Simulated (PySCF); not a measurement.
**C5H9OPSi: density, localisation and related maps**

Input file:

```
{"job": {"xc": "PBE0", "basis": "pcSseg-1", "kind": "nmr", "pop": true}, "charge": 0, "multiplicity": 1}
C     -2.110343    -0.691329     2.189574
C     -1.838340    -0.379713     1.060485
Si    -1.428241     0.053070    -0.699783
P     -2.851613    -0.973055    -2.084166
O     -0.024348    -0.589602    -1.207762
C      1.240834    -0.468236    -0.753242
C      1.614536     0.178239     0.337413
C      3.028608     0.278363     0.800863
H     -2.347044    -0.958083     3.179880
H     -1.391180     1.523211    -0.755019
H     -3.971778    -0.515797    -1.414187
H     -2.902486     0.067529    -2.995930
H      1.948974    -0.978947    -1.395058
H      0.865650     0.662884     0.947493
H      3.332721     1.322859     0.860481
H      3.129564    -0.152023     1.796505
H      3.697488    -0.244399     0.122544
```

Command:

```sh
OMP_NUM_THREADS=1 python ens_run.py task.json out
```

Geometry: GFN2-xTB.

Computed with PBE0/pcSseg-1, SCF density, gas phase, non-relativistic in PySCF 2.14.0.

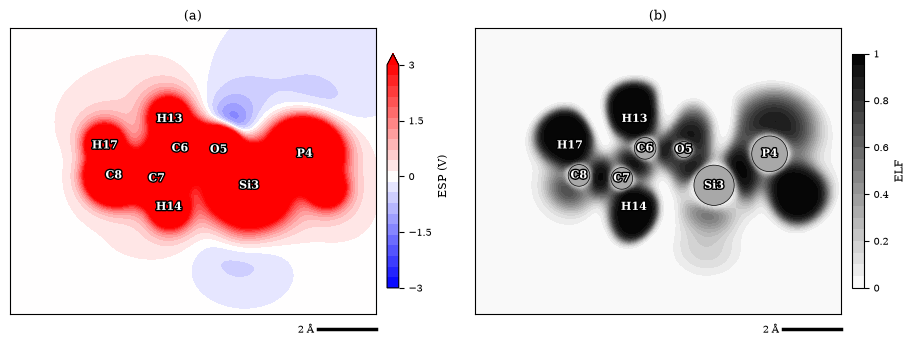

Figure 1. (a) electrostatic potential; (b) ELF on the plane of atoms O5, C6 and H13. Grey discs cover the atomic cores in the ELF map.

What does the map show?

- Atoms in the plane: Si, P, O, C and H.
- C–O (1.35 Å): the ELF peaks at about 0.90 between the atoms; a shared but strongly polarised pair.
- Si–O (1.63 Å): the ELF peaks at about 0.85 between the atoms (a short, strongly polar bond).
- Si–P (2.24 Å): the ELF peaks at about 0.95 between the atoms; a covalent bond.
- C–H (1.08 Å): the ELF climbs to about 1 towards the hydrogen, as it does in any bond to H; an ordinary covalent bond to hydrogen.
- C–C (1.32 Å): the ELF peaks at about 0.90 between the atoms (a short, multiple covalent bond).
- The ELF also peaks beside O5 and P4, away from the bonds: lone-pair regions.
- In this plane, outside the dense part of the molecule, the potential is most negative (−1.4 V) near O5.

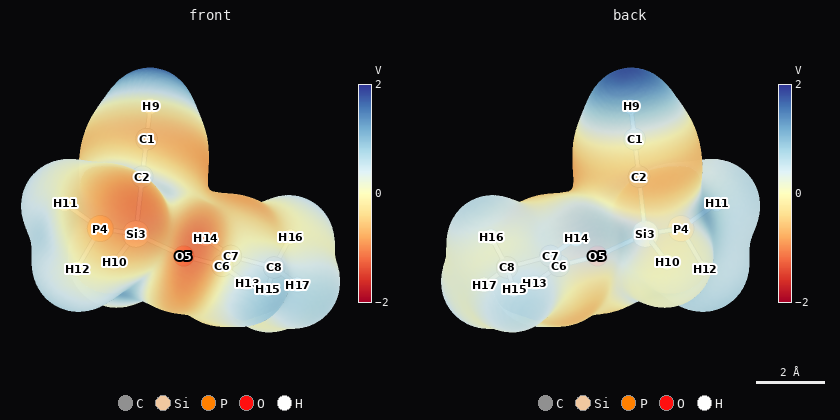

Figure 2. The electrostatic potential painted on the density surface at 0.002 e/bohr³, seen from the front and from behind; red is negative and blue positive.

Where is the surface potential most negative and most positive?

The most negative region (about −1.1 V, or −25 kcal/mol for a unit charge) lies over P4 and O5, the most positive (about +1.7 V, or +39 kcal/mol for a unit charge) over H9.

Timing: the PBE0/pcSseg-1 NMR shielding run behind this (17 atoms in its input) took 41 s of wall time on one thread of Arm Neoverse V1, with a peak memory of 0.88 GiB. The host was shared, so the time is rough.
